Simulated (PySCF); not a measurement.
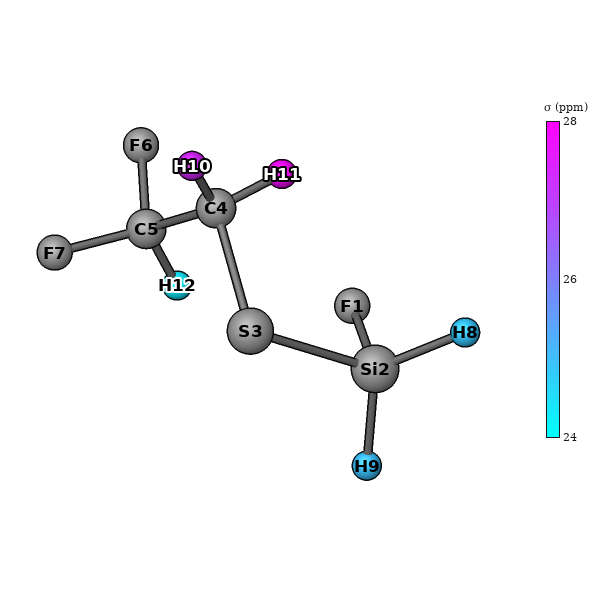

Atoms are coloured by their isotropic NMR shieldings (H only, the others grey). Geometry: a distorted geometry made from a computed GFN2-xTB structure, not a minimum. Level of theory: GIAO PBE0/pcSseg-1 NMR shielding, non-relativistic, gas phase (PySCF 2.14.0).

> Which H atom is the most shielded (lowest chemical shift)?

H11 (27.87 ppm).

> Which H atom is the least shielded (highest chemical shift)?

H12 (24.31 ppm).

> How wide is the range of H shifts?

3.56 ppm.

Give the isotropic NMR shieldings of the H atoms atom by atom.

```csv
atom,σ (ppm)
H8,24.84
H9,24.93
H10,27.39
H11,27.87
H12,24.31
```

The PBE0/pcSseg-1 NMR shielding run behind this (12 atoms in its input) took 22 s on one thread (processor not recorded).
